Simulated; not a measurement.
# Offsets and T(E) for ZnSe/CdS, part 5 of 6

Is the second crystal in ZnSe/CdS a barrier for electrons, for holes, or both? The lead is ZnSe zinc blende(111) and the layer set into it CdS zinc blende(111), on a common net of side 4.2 Å (+3.5 % and +0.0 % against typed lattice constants near PBE's). Layer spacings come from each crystal relaxed along the normal on that net, and the joins take bond lengths estimated from both crystals. The first steps treat the bulk crystals alone. PBEsol has lattice constants of its own, so the true strain differs.

PBEsol DFT, plane waves, PAW files (the session's first sound run).

So far. Step 9 (Transmission through the layer, stack ZnSe 10 / CdS 10 …): At the listed wavevectors the lead's channels close after -0.22 eV and open again at +0.58 eV (grid energies). At +0.78 eV, 0.2 eV over the upper of these grid energies, the mean transmission is 0.86, and at -0.42 eV it is 0.24. In the worse lead the potential repeats within 66 meV, which the program flags as too much for a lead, so a field runs through the lead, as a polar stacking gives, or the lead is short.

### 13. Relaxation

This step: PBEsol DFT, plane waves, PAW files.

The stack is relaxed at a fixed cell, since the spacings at the joins were only estimated. The total length stays as laid. The atoms in the middle of the lead are held.

input.yaml reads:

```yaml
crystal:
  lattice:
    - [4.2, 0.0, 0.0]
    - [-2.1, 3.6373066959, 0.0]
    - [2.1, -1.2124355653, 32.2405641475]
  atoms:
    - { symbol: Se, position: [0.0, 0.0, 0.0] }
    - { symbol: Zn, position: [0.326076284, 0.673923716, 0.021771148] }
    - { symbol: Se, position: [0.30081781, 0.69918219, 0.0975465699] }
    - { symbol: Zn, position: [0.626894094, 0.373105906, 0.1193177179] }
    - { symbol: Se, position: [0.6016356201, 0.3983643799, 0.1950931398] }
    - { symbol: Zn, position: [-0.0722880959, 0.0722880959, 0.2168642877] }
    - { symbol: Se, position: [-0.0975465699, 0.0975465699, 0.2926397097] }
    - { symbol: Zn, position: [0.2285297141, 0.7714702859, 0.3144108576] }
    - { symbol: Se, position: [0.2032712402, 0.7967287598, 0.3901862795] }
    - { symbol: Zn, position: [0.5293475242, 0.4706524758, 0.4119574275] }
    - { symbol: S, position: [0.5055465945, 0.4944534055, 0.4833602165] }
    - { symbol: Cd, position: [-0.1691024215, 0.1691024215, 0.5073072646] }
    - { symbol: S, position: [-0.1952712155, 0.1952712155, 0.5858136466] }
    - { symbol: Cd, position: [0.1300797684, 0.8699202316, 0.6097606947] }
    - { symbol: S, position: [0.1039109744, 0.8960890256, 0.6882670767] }
    - { symbol: Cd, position: [0.4292619584, 0.5707380416, 0.7122141248] }
    - { symbol: S, position: [0.4030931644, 0.5969068356, 0.7907205068] }
    - { symbol: Cd, position: [-0.2715558516, 0.2715558516, 0.8146675549] }
    - { symbol: S, position: [-0.2977246457, 0.2977246457, 0.893173937] }
    - { symbol: Cd, position: [0.0276263383, 0.9723736617, 0.917120985] }
kpoints:
  mp_grid: { grid: [8, 8, 1] }
scf:
  occupations: { method: fixed }
  max_iter: 120
hamiltonian:
  xc: pbesol
relax:
  f_tol: 0.03
  max_steps: 40
  constraints: [{ sites: [2, 3, 4, 5, 6, 7] }]
output:
  forces: true
```

The run is started by

```bash
$ dft run input.yaml --threads 4 --pin off --max-ram 10240MiB --backend cpu --events-out ev --progress --plain --runs-dir out
```

Numbers of over 12 decimals in the logs are rounded to 6 here.

The program printed:

```text
[...]
Crystal: 20 atoms, lattice volume = 492.529 Å³
Basis set: ecut = 420 eV, 9461 PW (Γ), exchange–correlation on 60×60×450 points (8 copies of the dense FFT grid, shifted against one another)
Bands: 162, of which v1, the nominal top of the filled ones, is band 135 counted from 1 (134 counted from 0)
Symmetry: 2 space group operations
k-points: 21 of 64 (time reversal used)
[...]
SCF iter   1: F=—  HF=-88882.930269 eV  |F-HF|=—  |Δ(HF+E_count)|=         —  Δρ=4.65e-3  dr2=1.92e-1  ethr=1.77e-3  ⟨swp⟩=5.0  Hψ=9678  notcnv=0  defer=496
[...]
SCF iter   7: F=-88882.883878 eV  HF=-88882.883877 eV  |F-HF|=1.39e-6  |Δ(HF+E_count)|=   2.63e-5  Δρ=1.83e-5  dr2=1.57e-6  ethr=6.29e-9  ⟨swp⟩=4.0  Hψ=10044  notcnv=0
SCF 1 converged in 7 iterations: F = -88882.883878 eV  dr2 = 1.57e-6
[...]
relax step   1: F+E_penalty+E_count = -88882.88387821 eV  Δ(F+E_penalty+E_count) = +0.000e0 eV  max|allowed force component| = 1.595e-1 eV/Å  Δτ_max = 0.0000 Å  (7 SCF iters, dr2 threshold 2.25e-5 eV, accepted)
[...]
SCF iter   6: F=-88882.886920 eV  HF=-88882.886920 eV  |F-HF|=4.15e-8  |Δ(HF+E_count)|=   2.29e-6  Δρ=9.42e-6  dr2=7.77e-7  ethr=5.89e-10  ⟨swp⟩=2.7  Hψ=10902  notcnv=0
SCF 2 converged in 6 iterations: F = -88882.886920 eV  dr2 = 7.77e-7
[...]
relax step   2: F+E_penalty+E_count = -88882.88692029 eV  Δ(F+E_penalty+E_count) = -3.042e-3 eV  max|allowed force component| = 1.044e-1 eV/Å  Δτ_max = 0.0434 Å  (6 SCF iters, dr2 threshold 1.59e-6 eV, accepted)
SCF iter   1: F=—  HF=-88882.888600 eV  |F-HF|=—  |Δ(HF+E_count)|=         —  Δρ=4.23e-4  dr2=8.82e-4  ethr=3.02e-6  ⟨swp⟩=4.7  Hψ=6349  notcnv=0  defer=525
[...]
SCF iter   6: F=-88882.888076 eV  HF=-88882.888076 eV  |F-HF|=4.23e-9  |Δ(HF+E_count)|=   7.46e-8  Δρ=2.74e-6  dr2=6.32e-8  ethr=3.70e-11  ⟨swp⟩=4.0  Hψ=11490  notcnv=0
SCF 3 converged in 6 iterations: F = -88882.888076 eV  dr2 = 6.32e-8
relax step   3: F+E_penalty+E_count = -88882.88807563 eV  Δ(F+E_penalty+E_count) = -1.155e-3 eV  max|allowed force component| = 2.124e-2 eV/Å  Δτ_max = 0.0135 Å  (6 SCF iters, accepted)
SCF converged after 6 iterations
Free energy (F): -88882.888076 eV
[...]
Internal energy: -88882.888076 eV  (E = F + TS)
E sigma→0 (E₀):  -88882.888076 eV
Fermi energy:    6.404710 eV
[...]
--- Forces (eV/Å), atoms counted from 1 ---
  atom   1  Se    -0.00000045     0.00000026     0.00538371
  atom   2  Zn    -0.00000039     0.00000022     0.00091472
  atom   3  Se    -0.00000254     0.00000147     0.01038235
  atom   4  Zn     0.00000029    -0.00000017    -0.03175949
  atom   5  Se    -0.00000456     0.00000263     0.02945377
  atom   6  Zn     0.00000101    -0.00000058    -0.02818907
  atom   7  Se     0.00000178    -0.00000103     0.02877325
  atom   8  Zn     0.00000209    -0.00000121    -0.01103976
  atom   9  Se     0.00000026    -0.00000015     0.00625422
  atom  10  Zn     0.00000032    -0.00000019    -0.02123946
  atom  11  S     -0.00000049     0.00000028     0.01496505
  atom  12  Cd     0.00000196    -0.00000113    -0.00175174
  atom  13  S     -0.00000036     0.00000021     0.00238800
  atom  14  Cd     0.00000074    -0.00000043    -0.00239101
  atom  15  S     -0.00000075     0.00000043     0.00144976
  atom  16  Cd     0.00000148    -0.00000086    -0.00294063
  atom  17  S     -0.00000098     0.00000056     0.00132245
  atom  18  Cd     0.00000079    -0.00000046    -0.00275068
  atom  19  S     -0.00000029     0.00000017     0.01300106
  atom  20  Cd    -0.00000001     0.00000000    -0.01221657
  max |Σ_I F_I| component: 9.91e-6 eV/Å
--- Relaxed structure (3 steps of the walk, 3 accepted, 0 SCFs on fresh bases) ---
  F+E_penalty+E_count = -88882.88807563 eV   max|allowed force component| = 2.124e-2 eV/Å
  atoms:
    - { symbol: Se, position: [-2.8120225090319735e-6, 2.812022509025614e-6, 5.2608049328200424e-6] }
    - { symbol: Zn, position: [0.326120, 0.673880, 0.021638] }
    - { symbol: Se, position: [0.300818, 0.699182, 0.0975465699] }
    - { symbol: Zn, position: [0.626894, 0.373106, 0.119318] }
    - { symbol: Se, position: [0.601636, 0.398364, 0.1950931398] }
    - { symbol: Zn, position: [-0.072288, 0.0722880959, 0.2168642877] }
    - { symbol: Se, position: [-0.097547, 0.097547, 0.2926397097] }
    - { symbol: Zn, position: [0.228530, 0.771470, 0.314411] }
    - { symbol: Se, position: [0.203248, 0.796752, 0.390261] }
    - { symbol: Zn, position: [0.529305, 0.470695, 0.412088] }
    - { symbol: S, position: [0.505355, 0.494645, 0.483940] }
    - { symbol: Cd, position: [-0.169309, 0.169309, 0.507933] }
    - { symbol: S, position: [-0.195408, 0.195408, 0.586226] }
    - { symbol: Cd, position: [0.129840, 0.870160, 0.610485] }
    - { symbol: S, position: [0.103749, 0.896251, 0.688756] }
    - { symbol: Cd, position: [0.429007, 0.570993, 0.712982] }
    - { symbol: S, position: [0.402915, 0.597085, 0.791256] }
    - { symbol: Cd, position: [-0.271819, 0.271819, 0.815455] }
    - { symbol: S, position: [-0.297913, 0.297913, 0.893737] }
    - { symbol: Cd, position: [0.027281, 0.972719, 0.918155] }
```

The job ended after 99 s (4 threads of Arm Neoverse V2, shared host; peak memory 2.5 GiB; 6.4 min of CPU time).

Step by step:

| step | energy less that of the first step (eV) | largest force component (eV/Å) |
| --- | --- | --- |
| 1 | 0.0000 | 0.1595 |
| 2 | -0.0030 | 0.1044 |
| 3 | -0.0042 | 0.0212 |

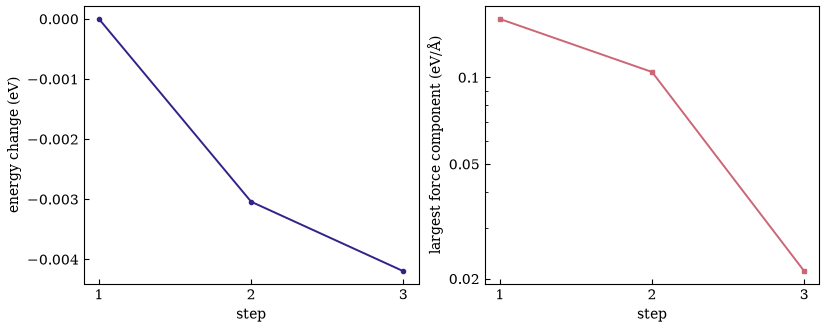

Energy and largest force along the relaxation.

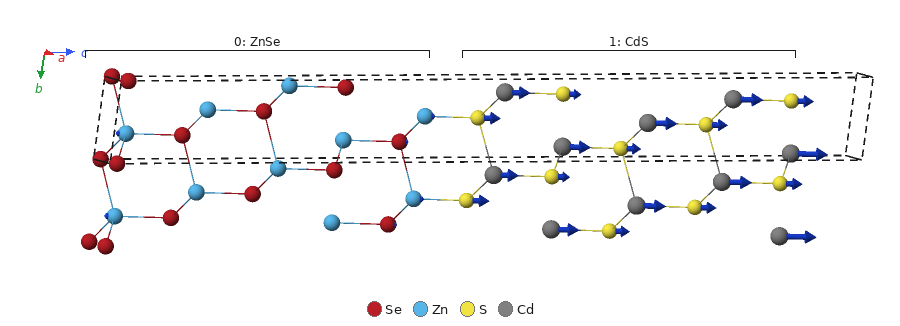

Displacements in the relaxation, exaggerated; the longest in the cell stands for 0.03 Å. Bonds to atoms that aren't drawn are left out. 1×2×1 cells are drawn. Some periodic images of atoms are drawn too.

The atoms that moved most (Å):

| atom | dx | dy | dz | length |
| --- | --- | --- | --- | --- |
| Cd20 | 0.000 | 0.000 | 0.033 | 0.033 |
| Cd18 | 0.000 | 0.000 | 0.025 | 0.025 |
| Cd16 | 0.000 | 0.000 | 0.025 | 0.025 |
| Cd14 | 0.000 | 0.000 | 0.023 | 0.023 |
| Cd12 | 0.000 | 0.000 | 0.020 | 0.020 |
| S11 | 0.000 | 0.000 | 0.019 | 0.019 |
| S19 | 0.000 | 0.000 | 0.018 | 0.018 |
| S17 | 0.000 | 0.000 | 0.017 | 0.017 |

Final coordinates:

```cif
data_structure
_symmetry_space_group_name_H-M 'P 1'
_symmetry_Int_Tables_number 1
_cell_length_a 4.2000
_cell_length_b 4.2000
_cell_length_c 32.3316
_cell_angle_alpha 93.724
_cell_angle_beta 86.276
_cell_angle_gamma 120.000
_cell_volume 492.53
loop_
_atom_site_label
_atom_site_type_symbol
_atom_site_fract_x
_atom_site_fract_y
_atom_site_fract_z
_atom_site_occupancy
Se1 Se 0.00000 0.00000 0.00001 1
Zn2 Zn 0.32612 0.67388 0.02164 1
Se3 Se 0.30082 0.69918 0.09755 1
Zn4 Zn 0.62689 0.37311 0.11932 1
Se5 Se 0.60164 0.39836 0.19509 1
Zn6 Zn 0.92771 0.07229 0.21686 1
Se7 Se 0.90245 0.09755 0.29264 1
Zn8 Zn 0.22853 0.77147 0.31441 1
Se9 Se 0.20325 0.79675 0.39026 1
Zn10 Zn 0.52931 0.47069 0.41209 1
S11 S 0.50536 0.49464 0.48394 1
Cd12 Cd 0.83069 0.16931 0.50793 1
S13 S 0.80459 0.19541 0.58623 1
Cd14 Cd 0.12984 0.87016 0.61048 1
S15 S 0.10375 0.89625 0.68876 1
Cd16 Cd 0.42901 0.57099 0.71298 1
S17 S 0.40291 0.59709 0.79126 1
Cd18 Cd 0.72818 0.27182 0.81546 1
S19 S 0.70209 0.29791 0.89374 1
Cd20 Cd 0.02728 0.97272 0.91815 1
```

This step gave:

```yaml
free_energy: -88882.8881 eV
fermi_energy: 6.405 eV
```

The largest force component on a free atom ends at 0.021 eV/Å.

### 14. T(E) with relaxed joins, stack ZnSe 10 / CdS 10, barrier thickness 16.66 Å

This step: PBEsol DFT, plane waves, PAW files; ballistic transmission by layer matching, the first crystal as both leads.

T(E) again on the relaxed positions.

input.yaml reads:

```yaml
crystal:
  lattice:
    - [4.2, 0.0, 0.0]
    - [-2.1, 3.6373066959, 0.0]
    - [2.1, -1.2124355653, 32.2405641475]
  atoms:
    - { symbol: Se, position: [-2.812e-06, 2.812e-06, 5.2608e-06] }
    - { symbol: Zn, position: [0.326119724, 0.673880276, 0.0216379462] }
    - { symbol: Se, position: [0.30081781, 0.69918219, 0.0975465699] }
    - { symbol: Zn, position: [0.626894094, 0.373105906, 0.1193177179] }
    - { symbol: Se, position: [0.6016356201, 0.3983643799, 0.1950931398] }
    - { symbol: Zn, position: [-0.0722880959, 0.0722880959, 0.2168642877] }
    - { symbol: Se, position: [-0.0975465699, 0.0975465699, 0.2926397097] }
    - { symbol: Zn, position: [0.2285297141, 0.7714702859, 0.3144108576] }
    - { symbol: Se, position: [0.2032476326, 0.7967523674, 0.3902608846] }
    - { symbol: Zn, position: [0.5293054522, 0.4706945478, 0.4120875311] }
    - { symbol: S, position: [0.5053550486, 0.4946449514, 0.483940046] }
    - { symbol: Cd, position: [-0.169309083, 0.169309083, 0.5079325912] }
    - { symbol: S, position: [-0.1954076858, 0.1954076858, 0.586226136] }
    - { symbol: Cd, position: [0.1298395564, 0.8701604436, 0.610484534] }
    - { symbol: S, position: [0.1037487741, 0.8962512259, 0.688756114] }
    - { symbol: Cd, position: [0.4290068866, 0.5709931134, 0.7129818361] }
    - { symbol: S, position: [0.4029145503, 0.5970854497, 0.7912558441] }
    - { symbol: Cd, position: [-0.2718185321, 0.2718185321, 0.815455127] }
    - { symbol: S, position: [-0.297913185, 0.297913185, 0.8937369031] }
    - { symbol: Cd, position: [0.0272809783, 0.9727190217, 0.9181546529] }
kpoints:
  mp_grid: { grid: [8, 8, 1] }
scf:
  occupations: { method: fermi_dirac, width: 0.02585 }
  max_iter: 120
hamiltonian:
  xc: pbesol
output:
  eigenvalues: true
  dos: null
  transmission:
    leads: [[4, 6]]
    kpoints: [[0.0, 0.0], [-0.0417, 0.0208]]
    e_range: [-1.87, 2.33]
    de: 0.05
  write_potential: true
  write_density: true
  volumetric_format: npy
checkpoint:
  write: relaxed.run
  compress: false
  write_wavefunctions: false
```

The program printed:

```text
Warning: the atoms were moved onto the symmetric positions of the space group found under crystal.symmetry.tolerance 1.0e-5 (fractional; no operation is sought that the atoms, as they stand in a round, miss by more than twice it, and no atom is moved by as much as it), and the run uses the moved positions. Before a round's move an operation carried an atom to 1.88e-5 Å from where it should land, the largest such dist [...]
[...]
Crystal: 20 atoms, lattice volume = 492.529 Å³
Basis set: ecut = 420 eV, 9461 PW (Γ)
Bands: 162, of which v1, the nominal top of the filled ones, is band 135 counted from 1 (134 counted from 0)
Symmetry: 2 space group operations
k-points: 21 of 64 (time reversal used)
[...]
SCF iter   1: F=—  HF=-88882.933801 eV  |F-HF|=—  |Δ(HF+E_count)|=         —  Δρ=4.64e-3  dr2=1.83e-1  ethr=1.77e-3  ⟨swp⟩=6.2  Hψ=12220  notcnv=0  defer=37
[...]
SCF iter   9: F=-88882.888370 eV  HF=-88882.888370 eV  |F-HF|=1.77e-8  |Δ(HF+E_count)|=   2.50e-8  Δρ=4.51e-6  dr2=7.21e-8  ethr=3.70e-11  ⟨swp⟩=7.4  Hψ=13912  notcnv=0
SCF 1 converged in 9 iterations: F = -88882.888370 eV  dr2 = 7.21e-8
[...]
transmission: 12 of 80 steps passed
transmission: 20 of 80 steps passed
[...]
transmission: 80 of 80 steps passed
SCF converged after 9 iterations
Free energy (F): -88882.888370 eV
[...]
Internal energy: -88882.888370 eV  (E = F + TS)
E sigma→0 (E₀):  -88882.888370 eV
Entropy (-TS):   -0.000000 eV (-0.000 meV/atom)
Fermi energy:    6.801505 eV
[...]
--- Band table (eV; the first three rows and the last of 21) ---
  k-point 0: bands = [... 131 lower, 6.0984, 6.2487, 6.2487, 6.4047, 7.1795, 7.8868, 7.9210, 8.2323, ... 23 higher]
  k-point 1: bands = [... 131 lower, 5.9972, 6.0222, 6.1453, 6.3624, 8.0513, 8.4353, 8.5796, 8.9411, ... 23 higher]
  k-point 2: bands = [... 131 lower, 5.7225, 5.8159, 5.8861, 6.0686, 8.8551, 9.0658, 9.4748, 9.5220, ... 23 higher]
  k-point 20: bands = [... 131 lower, 5.2741, 5.3334, 5.5291, 5.7264, 8.9834, 9.1442, 9.3512, 9.4652, ... 23 higher]
--- Transmission ---
  basis      : 127 plane waves across, 40 finite elements along
  points     : 2, as listed
[...]
channels       : 0.000000e0 a spin
[...]
slowest decay  : 0.0543 /Å at (0.0000, 0.0000)
  junction   : crystal 0 to crystal 0, 7.86 to 36.96 Å
    transmission   : 0.000000e0 a spin
[...]
```

Wall time 69 s (4 threads); peak memory 2.5 GiB.

This step gave:

- free energy: -88882.8884 eV
- Fermi energy: 6.802 eV
- potential step in the lower lead: 54.8 meV

One spin. Table of transmission, mean over the listed wavevectors by energy, zero at the Fermi level:

| energy (eV) | transmission, mean over the listed wavevectors |
| --- | --- |
| -1.820 | 0.930 |
| -1.620 | 0.962 |
| -1.420 | 1.55 |
| -1.220 | 2.74 |
| -1.020 | 2.70 |
| -0.820 | 1.69 |
| -0.620 | 0.637 |
| -0.420 | 0.278 |
| -0.220 | 0.00561 |
| -0.020 | 0 |
| 0.180 | 0 |
| 0.380 | 0 |
| 0.580 | 0.290 |
| 0.780 | 0.902 |
| 0.980 | 0.996 |
| 1.180 | 0.981 |
| 1.380 | 0.957 |
| 1.580 | 0.976 |
| 1.780 | 0.695 |
| 1.980 | 0 |
| 2.180 | 0 |

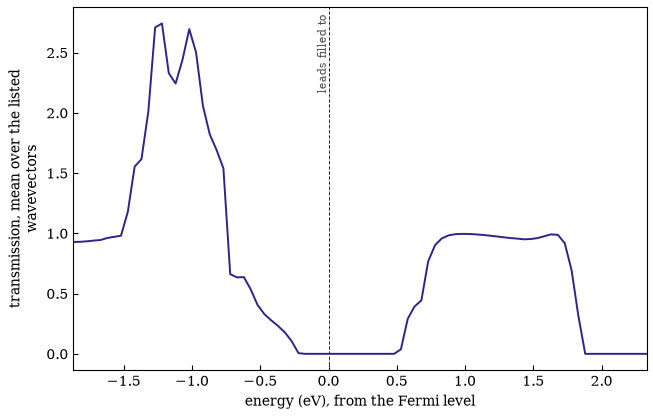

Transmission, mean over the listed wavevectors, plotted against energy.

At the listed wavevectors the lead's channels close after -0.22 eV and open again at +0.53 eV (grid energies). At +0.73 eV, 0.2 eV over the upper of these grid energies, the mean transmission is 0.77, and at -0.42 eV it is 0.28. In the worse lead the potential repeats within 55 meV, which the program flags as too much for a lead, so a field runs through the lead, as a polar stacking gives, or the lead is short.

### 15. Band offsets on the relaxed joins

This step: Band offsets by the line-up of averaged potentials, PBEsol DFT, plane waves, PAW files.

The spacings at the joins set the interface dipole, so the alignment is repeated on the relaxed stack.

align.yaml reads:

```yaml
offset:
  left: { bulk: { run: ZnSe.run }, window: [4.408, 9.603], period: 3.145 }
  right: { bulk: { run: CdS.run }, window: [20.31, 25.863], period: 3.3032 }
  interface: { run: relaxed.run, axis: 3 }
```

The run is started by

```bash
$ dft align-bands align.yaml -- --threads 4 --pin off
```

The program printed:

```text
valence offset -0.366 eV, conduction offset -0.231 eV (right less left)
[...]
line-up -0.2150 eV
[...]
```

Wall time 0.07 s (4 threads).

This step gave:

```yaml
valence_band_offset: -0.3664 eV
conduction_band_offset: -0.2312 eV
line_up_of_the_mean_potentials: -0.2150 eV
climb_of_the_potential_across_the_left_window: -0.07484 eV
climb_of_the_potential_across_the_right_window: 0.08745 eV
```

The valence offset is -0.37 eV. The program warns that the averaged potential varies by up to 0.087 eV inside a window, over its limit of 0.03 eV, so these middles are not quite bulk-like. The climbs have opposite signs, a built-in field, so the offset depends on where the windows lie. By hand: the valence edge lies +1.303 eV from the mean potential in the first crystal and +1.152 eV in the second, and the means differ by -0.215 eV across the join, so the offset is (+1.152) − (+1.303) + (-0.215) = -0.366 eV.

(Part 5 of 6 ends here.)

[Logs are printed without paths, hosts, clocks, repeated set-up lines and the standing remarks that a program may print on its own settings, such as how far it seeks lower states.]

[Hosts, paths, dates, database ids (printed as entryN), source tags and the programs' standing remarks are cut or masked in the printed files.]
